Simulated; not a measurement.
# BiBr3 (model cell, started as ReO3 type): a soft mode frozen in

Which phase does BiBr3 (model cell, started as ReO3 type) fall into along its unstable mode, and how much energy does it gain?

Program: an electronic-structure code. Level of theory: DFT PBEsol, scalar-relativistic, plane waves, PAW. Results are calculated unless marked as measured.

The structure was built from a prototype and need not be the compound's stable phase.

In doubt: the program warns that the response may not be converged on this k-mesh (step 2), which bears on the force constants and all frequencies.

## (1) Starting point

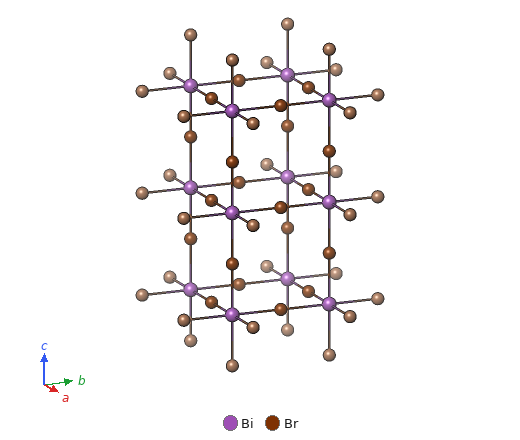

The cell as given, slightly off an axis (bismuth purple, bromine brown). 1×1×2 cells are drawn. Some periodic images of atoms are drawn too.

## (2) The dispersion

The cell comes from relaxations at this level that are not shown. The mesh has a single point along some directions, so zone-edge points there are not solved. Linear response on a 1×1×1 q mesh gives force constants as far as a supercell of that size would.

input.yaml

```yaml
crystal:
  lattice:
    - [5.6510425019, 0.0, 0.0]
    - [0.0, 5.6510425019, 0.0]
    - [0.0, 0.0, 5.6510425019]
  atoms:
    - { symbol: Bi, position: [0.0, 0.0, 0.0] }
    - { symbol: Br, position: [0.5, 0.0, 0.0] }
    - { symbol: Br, position: [0.0, 0.5, 0.0] }
    - { symbol: Br, position: [0.0, 0.0, 0.5] }
kpoints:
  mp_grid: { grid: [6, 6, 6] }
hamiltonian:
  xc: pbesol
scf:
  occupations: { method: fixed }
output:
  eigenvalues: true
phonons:
  method: dfpt
  dielectric: true
  rigid_motions: translations
  raman: true
  qmesh: [1, 1, 1]
  temperatures: { t_max: 1000, t_step: 50 }
  qpath:
    path:
      - [[0.0, 0.0, 0.0], [0.0, 0.5, 0.0], [0.5, 0.5, 0.0], [0.0, 0.0, 0.0], [0.5, 0.5, 0.5], [0.0, 0.5, 0.0]]
      - [[0.5, 0.5, 0.5], [0.5, 0.5, 0.0]]
    npoints: 10
```

Launch:

```sh
$ dft run input.yaml --threads 4 --pin off --max-ram 7168MiB --backend cpu --events-out ev --progress --plain --runs-dir out
```

Numbers of over 12 decimals in the logs are rounded to 6 here.

The log of the run:

```text
Engine: dft, aarch64-unknown-linux-gnu
Pseudopotentials: kind: paw
Pseudopotential: Bi, paw, valence charge 15, recommended cutoff 420 eV (normal), Bi.paw
Pseudopotential: Br, paw, valence charge 7, recommended cutoff 420 eV (normal), Br.paw
Functional definition: PBEsol
  exchange = pbesol_x
  correlation = pbesol_c
Crystal: 4 atoms, lattice volume = 180.462 Å³
Basis set: ecut = 420 eV, 3575 PW (Γ), exchange–correlation on 80×80×80 points (8 copies of the dense FFT grid, shifted against one another)
Bands: 22, of which v1, the nominal top of the filled ones, is band 18 counted from 1 (17 counted from 0)
Symmetry: 48 space group operations
k-points: 80 of 216 (irreducible under 2 space group operations, time reversal used)
Non-local potential: Bi, projectors of the file, l = 0: 2, l = 1: 2, l = 2: 2, l = 3: 2
Non-local potential: Br, projectors of the file, l = 0: 2, l = 1: 2, l = 2: 2
PAW form: soft (Blöchl's): semilocal exchange-correlation on the pseudo side does not see the compensation charge
PAW frozen core: Bi, regenerated for the run's functional, and the local potential with it (the file was generated under x = pbe(κ = 0.804, μ = 0.219515), c = pbe(β = 0.066725))
PAW frozen core: Br, regenerated for the run's functional, and the local potential with it (the file was generated under x = pbe(κ = 0.804, μ = 0.219515), c = pbe(β = 0.066725))
PAW one-centre angular grid: Bi, 590 points (default); XC on 64 Gauss nodes
PAW one-centre angular grid: Br, 110 points (default); XC on 64 Gauss nodes
Initial density: superposition of atomic densities (neutral atoms: chi_scale 0, normalization atom), corrected by the library's trained network
Initial wavefunctions: pseudopotential atomic-orbital guess
Functional: x = pbesol(κ = 0.804, μ = 0.123457), c = pbesol(β = 0.046)
SCF iter   1: F=—  HF=-20453.763866 eV  |F-HF|=—  |Δ(HF+E_count)|=         —  Δρ=1.80e-3  dr2=7.94e-3  ethr=1.77e-3  ⟨swp⟩=5.1  Hψ=7764  notcnv=0  defer=133
preconditioner: auto → Resta (q_TF=auto, 2.086 Å⁻¹)  ε∞=3.2  [insulator: Δε(μ)=0.579 eV  Ē_g=9.600 eV  n_scr=26 (ndim 8)  ℏωp=14.1 eV  f_vac=0.265  ε∞_Penn≈3.2  vacuum switching on, ρ_ref=6.7e-3 e/Å³]
SCF iter   2: F=—  HF=-20453.766817 eV  |F-HF|=—  |Δ(HF+E_count)|=   2.95e-3  Δρ=9.28e-4  dr2=2.36e-3  ethr=2.21e-5  ⟨swp⟩=3.3  Hψ=4281  notcnv=0  defer=151
SCF iter   3: F=—  HF=-20453.768193 eV  |F-HF|=—  |Δ(HF+E_count)|=   1.38e-3  Δρ=2.44e-4  dr2=1.26e-4  ethr=6.56e-6  ⟨swp⟩=3.1  Hψ=3376  notcnv=0  defer=151
SCF iter   4: F=—  HF=-20453.768219 eV  |F-HF|=—  |Δ(HF+E_count)|=   2.57e-5  Δρ=6.81e-5  dr2=1.51e-5  ethr=3.49e-7  ⟨swp⟩=2.7  Hψ=2784  notcnv=0  defer=134
SCF iter   5: F=—  HF=-20453.768222 eV  |F-HF|=—  |Δ(HF+E_count)|=   3.68e-6  Δρ=2.15e-5  dr2=1.26e-6  ethr=4.21e-8  ⟨swp⟩=2.0  Hψ=2727  notcnv=0  defer=120
SCF iter   6: F=—  HF=-20453.768226 eV  |F-HF|=—  |Δ(HF+E_count)|=   3.19e-6  Δρ=5.55e-6  dr2=9.82e-8  ethr=3.49e-9  ⟨swp⟩=2.6  Hψ=3220  notcnv=0  defer=113
SCF iter   7: F=—  HF=-20453.768226 eV  |F-HF|=—  |Δ(HF+E_count)|=   7.46e-8  Δρ=1.70e-6  dr2=4.44e-9  ethr=2.73e-10  ⟨swp⟩=2.0  Hψ=3200  notcnv=0  defer=113
SCF iter   8: F=-20453.768226 eV  HF=-20453.768226 eV  |F-HF|=0.00e0  |Δ(HF+E_count)|=   1.85e-9  Δρ=2.02e-7  dr2=8.86e-11  ethr=1.00e-12  ⟨swp⟩=11.9  Hψ=15001  notcnv=0
SCF 1 converged in 8 iterations: F = -20453.768226 eV  dr2 = 8.86e-11
  greatest PAW one-centre occupation: 0.990 electrons in one spin orbital (limit 2), on the Bi atom at site 0 (counted from 0), in its partial waves of l = 2
DFPT response loops at Γ: preconditioner auto → none (the input reference at scf.mixing.eps_inf says where Resta's filter doesn't serve); β = 0.50; Broyden in place of MSR1
── the response to a field inside a basis, on 8×8×8 k-points: an SCF that follows is theirs, and a resumed run solves both again ──
Bands: 19, of which v1, the nominal top of the filled ones, is band 18 counted from 1 (17 counted from 0)
k-points: 20
Initial density: handed on by an earlier stage of this run
Initial wavefunctions: pseudopotential atomic-orbital guess (no wavefunctions were taken with the density)
Eigensolver: Dense (20 Hₖ)
SCF iter   1: F=—  HF=-20453.776725 eV  |F-HF|=—  |Δ(HF+E_count)|=         —  Δρ=2.91e-4  dr2=1.34e-4  ethr=1.00e-1
preconditioner: auto → Resta (q_TF=auto, 2.086 Å⁻¹)  ε∞=4.3  [insulator: Δε(μ)=0.692 eV  Ē_g=7.713 eV  n_scr=26 (ndim 8)  ℏωp=14.1 eV  f_vac=0.267  ε∞_Penn≈4.3]
SCF iter   2: F=—  HF=-20453.776693 eV  |F-HF|=—  |Δ(HF+E_count)|=   3.26e-5  Δρ=1.31e-4  dr2=2.16e-5  ethr=3.73e-7
SCF iter   3: F=—  HF=-20453.776687 eV  |F-HF|=—  |Δ(HF+E_count)|=   5.35e-6  Δρ=1.76e-5  dr2=3.93e-7  ethr=6.01e-8
SCF iter   4: F=—  HF=-20453.776687 eV  |F-HF|=—  |Δ(HF+E_count)|=   2.46e-8  Δρ=2.93e-6  dr2=1.46e-8  ethr=1.09e-9
SCF iter   5: F=—  HF=-20453.776687 eV  |F-HF|=—  |Δ(HF+E_count)|=   6.02e-9  Δρ=5.15e-7  dr2=9.21e-10  ethr=4.06e-11
SCF iter   6: F=-20453.776687 eV  HF=-20453.776687 eV  |F-HF|=5.09e-11  |Δ(HF+E_count)|=  2.36e-10  Δρ=1.39e-7  dr2=9.22e-11  ethr=2.56e-12
SCF 1 converged in 6 iterations: F = -20453.776687 eV  dr2 = 9.22e-11
DFPT response loops at Γ: mixed as the last ones told, above
DFPT response loops at Γ: mixed as the last ones told, above
WARN: field response: ε∞ stands inside a basis, on 8×8×8 points; the force constants stand on the 6×6×6 k-mesh, whose period is 8.03 times the interband length at k = (-0.5000, -0.5000, -0.5000), direct gap 0.594 eV, under 14: take them and everything formed from them as unconverged, and compare with a denser kpoints.mp_grid
SCF converged after 8 iterations
Free energy (F): -20453.768226 eV
Harris-Foulkes:  -20453.768226 eV  (|F-HF|=0.00e0)
Internal energy: -20453.768226 eV  (E = F + TS)
E sigma→0 (E₀):  -20453.768226 eV
Fermi energy:    0.988953 eV
--- Per-component energies (eV) ---
  E_band       = -337.864940
  E_kinetic    = 699.532239
  E_local      = -3439.800189  (includes V_loc(G=0)·N_el)
  E_nonlocal   = 776.893085
  E_hartree    = 1201.117895
  E_xc         = -933.745254
  E_vxc        = -453.894043  (∫ρ·V_xc dr)
  E_paw        = -17118.183414  (= ΣΔE_a)
  E_vpaw       = -322.831416  (= ΣTr[D̂ρ^β])
  E_aug_tail   = -0.000431  (compensation charges beyond the density's cutoff)
  E_ewald      = -1639.948720
  E_core_change = 0.366563  (= ΣΔE_core)
  E_smearing   = -0.000000  (= −TS)
  E_closure    = 0.000000  (closes the sum)
  Σ components = -20453.768226   (vs F -20453.768226, Δ=0.00e0)
--- Band table (eV; the first three rows and the last of 80) ---
  k-point 0: bands = [... 14 lower, -0.2852, -0.2682, -0.2682, -0.2682, 6.0402, 6.7556, 6.7556, 6.7556]
  k-point 1: bands = [... 14 lower, -0.3204, -0.2913, -0.2744, -0.2744, 5.6990, 6.2998, 6.5501, 6.5501]
  k-point 2: bands = [... 14 lower, -0.3782, -0.3367, -0.2714, -0.2714, 3.8239, 6.3407, 6.3407, 6.8858]
  k-point 79: bands = [... 14 lower, 0.3096, 0.3096, 0.3096, 0.9890, 1.5832, 1.5832, 1.5832, 7.2408]
--- Phonons (Γ-DFPT): 3 representative perturbations + reference, on 80 of 216 k-points (Σ response iterations 9) ---
  k mesh reduced under 2 symmetry operations, with k and −k counted as one. Each operation leaves every solved perturbation unchanged. A smaller set is not considered because the run solves the response to a homogeneous field
  ASR residual: 4.401e-4 → 0.000e0 eV/Å²; symmetrization residual: 2.053e-5 eV/Å²
  ASR residual per site (eV/Å²): 5.40e-5 4.40e-4 4.40e-4 4.40e-4
  Γ frequencies (cm⁻¹): -53.89 -53.89 -53.89 -14.08 -14.08 -14.08 0.00 0.00 0.00 49.46 49.46 49.46
  ε∞ (high-frequency dielectric tensor):
        8.325719    -0.000000     0.000000
       -0.000000     8.325719     0.000000
        0.000000     0.000000     8.325719
  softest optical mode at Γ: -53.89 cm⁻¹; the repairs (sum rule, projections) moved no ω² at Γ by more than (1.53 cm⁻¹)²
  Born effective charges Z* (e; rows j = field, columns β = displacement):
    site 0:
         7.78736    0.00000    0.00000
        -0.00000    7.78736    0.00000
         0.00000    0.00000    7.78736
    site 1:
        -7.05648   -0.00000    0.00000
         0.00000   -0.36544    0.00000
         0.00000    0.00000   -0.36544
    site 2:
        -0.36544   -0.00000   -0.00000
         0.00000   -7.05648    0.00000
         0.00000    0.00000   -0.36544
    site 3:
        -0.36544    0.00000    0.00000
        -0.00000   -0.36544    0.00000
         0.00000    0.00000   -7.05648
  Z* charge neutrality: 4.502e-4 e pre-enforcement
  solved inside a basis spanned on kpoints, on 8×8×8 k-points transformed towards the longest dipole: ε∞ is read to err by 4.0e-2, Z* by 8.0e-2 e (field_mesh: kpoints solves on kpoints); Z* is corrected for what the basis lacks
  Raman tensors (in the event stream and the table raman_tensors.tsv): an entry may err by 3.0e-2 Å², one of the second-order susceptibility by 4.1e-18 pm/V (basis, points and sum rule); their sum over the sites missed zero by 2.982e-19 Å² ahead of its enforcement
  optical modes at Γ without the LO–TO term, one row a degenerate level:
      ω (cm⁻¹)  modes    IR ((D/Å)²/amu)  static Raman (Å⁴/amu)  depolarisation
        -53.89      3            38.1628                 0.0000               —
        -14.08      3             0.0000                 0.0000               —
         49.46      3            25.2841                 0.0000               —
  optical modes at Γ + LO–TO along q̂ = [1.0000, 0.0000, 0.0000]:
      ω (cm⁻¹)  modes    IR ((D/Å)²/amu)  static Raman (Å⁴/amu)  depolarisation
        -53.89      2            25.4418                 0.0000               —
        -14.08      3             0.0000                 0.0000               —
          8.88      1             0.1692                 0.0000               —
         49.46      2            16.8561                 0.0000               —
        171.71      1            20.9798                 0.0000               —
  optical modes at Γ + LO–TO along q̂ = [0.0000, 1.0000, 0.0000]:
      ω (cm⁻¹)  modes    IR ((D/Å)²/amu)  static Raman (Å⁴/amu)  depolarisation
        -53.89      2            25.4418                 0.0000               —
        -14.08      3             0.0000                 0.0000               —
          8.88      1             0.1692                 0.0000               —
         49.46      2            16.8561                 0.0000               —
        171.71      1            20.9798                 0.0000               —
  optical modes at Γ + LO–TO along q̂ = [0.0000, 0.0000, 1.0000]:
      ω (cm⁻¹)  modes    IR ((D/Å)²/amu)  static Raman (Å⁴/amu)  depolarisation
        -53.89      2            25.4418                 0.0000               —
        -14.08      3             0.0000                 0.0000               —
          8.88      1             0.1692                 0.0000               —
         49.46      2            16.8561                 0.0000               —
        171.71      1            20.9798                 0.0000               —
--- Phonons (arbitrary-q DFPT): 1 irreducible q on the 1×1×1 mesh ---
  q = [0.0000, 0.0000, 0.0000] (star 1, of the zone-centre solve; hermiticity 3.41e-5, symmetrization 4.85e-6): -53.89 -53.89 -53.89 -14.08 -14.08 -14.08 0.00 0.00 0.00 49.46 49.46 49.46
  sum rule: each row above includes the acoustic sum rule's correction from the zone centre's row sums; it moved no ω² by more than (1.22 cm⁻¹)²
  mesh force constants: q→R imaginary residual 0.00e0; ASR residual 4.401e-4 → 0.000e0 eV/Å²; symmetrization residual 4.441e-16 eV/Å²
  interpolated dispersion: 63 rows × 12 modes
  density of states and harmonic sums: on the 11×11×11 q-mesh, interpolated from the force constants of a 1×1×1 supercell (with the dipole–dipole term)
  largest difference from the sums on the solved wave vectors: F 4.30e-1 eV, S 5.61e-4 and C_V 1.31e-4 eV/K
  zero-point energy: 0.019642 eV/cell   skipped modes (ω ≤ 0): 417, of them read as no rigid motion or as one in doubt: 414 (7.477e0 modes/cell left out, lowest -123.28 cm⁻¹)   left out of the sums: 6.23e-1 of the cell's modes: C_V's classical limit lies that fraction below 3 k_B per atom; for a crystal, a wire or a layer, F and S can be off by more, and a phonons.interpolated_qmesh denser along its periods is the remedy for the sampling
```

Elapsed: 7.8 min, on 4 threads of Arm Neoverse N1, shared host; peak memory 1.6 GiB.

The column dr2 measures how far the density is from self-consistency, as an energy; F and HF (Harris–Foulkes) agree once it is small.

This step gave:

```yaml
gap_on_the_k_mesh: 0.5943 eV
volume_per_atom: 45.12 Å³
sum_rule_residual_before_enforcement: 4.40e-4 eV/Å²
miss_of_the_charge_sum_rule: 4.50e-4 e
estimated_error_of_the_dielectric_tensor: 0.04045
estimated_error_of_the_born_charges: 0.07954 e
point_group: m-3m
highest_optical_mode_at_the_zone_centre_no_lo_to_term: 49.46 cm⁻¹
lowest_optical_zone_centre_mode: -53.89 cm⁻¹
mean_high_frequency_dielectric_constant: 8.326
largest_born_charge_third_of_the_trace: 7.787 e
top_of_the_zone_centre_spectrum_with_the_field: 171.7 cm⁻¹
lowest_mode_on_the_q_mesh_acoustic_modes_at_gamma_apart: -53.89 cm⁻¹
highest_frequency_at_a_solved_wavevector_no_lo_to_term_at_gamma: 49.46 cm⁻¹
```

Frequencies (cm⁻¹) solved at each irreducible wavevector; negative means imaginary. Frequencies by wavevector, by row:

```tsv
q in reciprocal lattice units	star	mode 1	mode 2	mode 3	mode 4	mode 10	mode 11	mode 12
0 0 0	1	-53.9	-53.9	-53.9	-14.1	49.5	49.5	49.5
```

Symmetry leaves 1 wavevectors to solve. The lowest mode among them, the acoustic zeros apart, lies at Γ and is imaginary, 53.9i cm⁻¹, so the energy falls along it.

The log warns of the k mesh: “the force constants stand on the 6×6×6 k-mesh, whose period is 8.03 times the interband length at k = (-0.5000, -0.5000, -0.5000), direct gap 0.594 eV, under 14: take them and everything formed from them as unconverged”.

## (3) The mode frozen in, largest atomic shift 0 Å

The mode followed lies at Γ with frequency 53.9i cm⁻¹ and is 3-fold degenerate, the softest among the wavevectors solved. At small amplitude the distorted cell has space group no. 99 by a symmetry search on the positions. The undistorted cell that holds it gives the zero of energy on the same k mesh.

input.yaml, the sections that differ from step 2:

```yaml
scf:
  occupations: { method: gaussian, width: 0.02 }
output:
  forces: true
  stress: true
  eigenvalues: true
# crystal, kpoints, hamiltonian: as in step 2
# phonons: removed
```

The log of the run:

```text
[...]
Crystal: 4 atoms, lattice volume = 180.462 Å³
Basis set: ecut = 420 eV, 3575 PW (Γ), exchange–correlation on 80×80×80 points (8 copies of the dense FFT grid, shifted against one another)
Bands: 22, of which v1, the nominal top of the filled ones, is band 18 counted from 1 (17 counted from 0)
Symmetry: 48 space group operations
[...]
k-points: 20 of 216
[...]
--- Band table (eV; the first three rows and the last of 20) ---
  k-point 0: bands = [... 14 lower, -0.2851, -0.2682, -0.2682, -0.2682, 6.0401, 6.7556, 6.7556, 6.7556]
  k-point 1: bands = [... 14 lower, -0.3204, -0.2913, -0.2744, -0.2744, 5.6990, 6.2998, 6.5501, 6.5501]
  k-point 2: bands = [... 14 lower, -0.3782, -0.3366, -0.2714, -0.2714, 3.8239, 6.3407, 6.3407, 6.8858]
  k-point 19: bands = [... 14 lower, 0.3097, 0.3097, 0.3097, 0.9890, 1.5832, 1.5832, 1.5832, 7.2407]
[key lines of the parts left out:]
SCF converged after 7 iterations
Free energy (F): -20453.768226 eV
Fermi energy:    1.285731 eV
P = ⅓ Tr σ = -0.0018 GPa (-0.018 kbar)
```

Elapsed: 5.8 s, on 4 threads; peak memory 0.46 GiB; 10 s of CPU time.

This step gave:

| Property | Result |
| --- | --- |
| pressure | -0.001846 GPa |
| energy from the undistorted cell | 0 meV/atom |

At this level the gap is 0.59 eV on the k-mesh of the self-consistent run, which can miss the band edges.

## (4) The mode frozen in, largest atomic shift 0.08 Å

The atoms are moved along the unstable eigenvector, the largest shift by 0.08 Å, with the cell fixed.

input.yaml, the sections that differ from step 3:

```yaml
crystal:
  lattice:
    - [5.6510425019, 0.0, 0.0]
    - [0.0, 5.6510425019, 0.0]
    - [0.0, 0.0, 5.6510425019]
  atoms:
    - { symbol: Bi, position: [0.0, 0.0141566799, 0.0] }
    - { symbol: Br, position: [0.5, -0.0122248812, 0.0] }
    - { symbol: Br, position: [0.0, 0.4874244741, 0.0] }
    - { symbol: Br, position: [0.0, -0.0122248812, 0.5] }
# kpoints, hamiltonian, scf, output: as in step 3
```

The log of the run:

```text
[...]
Crystal: 4 atoms, lattice volume = 180.462 Å³
Basis set: ecut = 420 eV, 3575 PW (Γ), exchange–correlation on 80×80×80 points (8 copies of the dense FFT grid, shifted against one another)
Bands: 22, of which v1, the nominal top of the filled ones, is band 18 counted from 1 (17 counted from 0)
Symmetry: 8 space group operations
[...]
k-points: 40 of 216 (time reversal used)
[...]
P = ⅓ Tr σ = 0.2420 GPa (2.420 kbar)
--- Band table (eV; the first three rows and the last of 40) ---
  k-point 0: bands = [... 14 lower, -0.2789, -0.2450, -0.2432, -0.2432, 6.0179, 6.5471, 6.5471, 6.8526]
  k-point 1: bands = [... 14 lower, -0.3233, -0.3036, -0.2722, -0.2567, 5.6450, 6.2476, 6.4061, 6.7022]
  k-point 2: bands = [... 14 lower, -0.4015, -0.3385, -0.3221, -0.2559, 3.8571, 6.2379, 6.4106, 6.8935]
  k-point 39: bands = [... 14 lower, 0.2785, 0.2785, 0.3420, 1.0053, 1.6531, 1.6531, 1.8003, 7.2296]
[key lines of the parts left out:]
SCF converged after 7 iterations
Free energy (F): -20453.774896 eV
Fermi energy:    1.328975 eV
```

Elapsed: 12 s, on 4 threads; peak memory 0.47 GiB; 28 s of CPU time.

This step gave:

- pressure: 0.2420 GPa
- gap on the k-mesh: 0.6478 eV
- energy from the undistorted cell: -1.667 meV/atom

The energy, extrapolated to zero smearing, is -1.67 meV/atom against the undistorted cell.

The run ends at a pressure of 0.24 GPa, with forces up to 0.098 eV/Å.

## (5) Energy along the mode, all amplitudes (two of the runs are shown above)

An imaginary frequency means negative curvature, so the energy should fall and then rise again as anharmonic terms take over.

Numbers from this step:

| Quantity | Value |
| --- | --- |
| depth at the lowest point sampled | 1.667 meV/atom |
| largest atomic shift at that point | 0.08 Å |

The energy from the parent by largest atomic shift:

```tsv
largest atomic shift (Å)	energy from the parent (meV/atom)
0.0000	0
0.0400	-0.727
0.0800	-1.67
0.1400	4.26
```

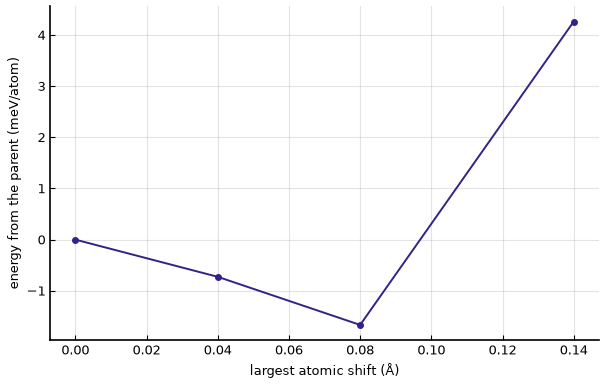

Energy from the parent against largest atomic shift.

Displacement at unit largest shift by atom:

```tsv
atom	x (Å)	y (Å)	z (Å)	size
Bi1	0.00	1.00	0.00	1.00
Br2	0.00	-0.86	0.00	0.86
Br3	0.00	-0.89	0.00	0.89
Br4	0.00	-0.86	0.00	0.86
```

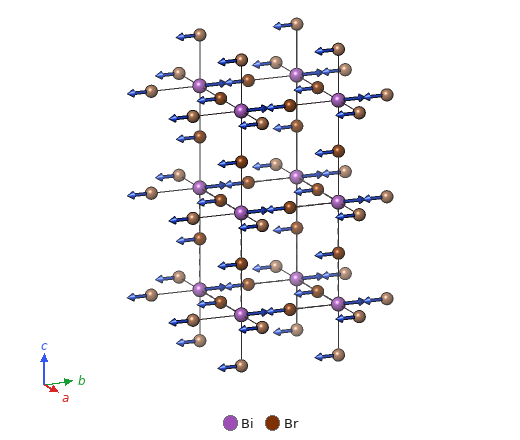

Displacement at unit largest shift as arrows, the longest 1 Å. 1×1×2 cells are drawn. Some periodic images of atoms are drawn too.

The lowest of the steps tried is at 0.08 Å, 1.67 meV/atom below the parent; the bottom of the well need not coincide with a step.

[end of part 1 of 3]

[Logs are printed without paths, hosts, clocks, repeated set-up lines and the standing remarks that a program may print on its own settings, such as how far it seeks lower states.]

[Hosts, paths, dates, database ids (printed as entryN), source tags and the programs' standing remarks are cut or masked in the printed files.]
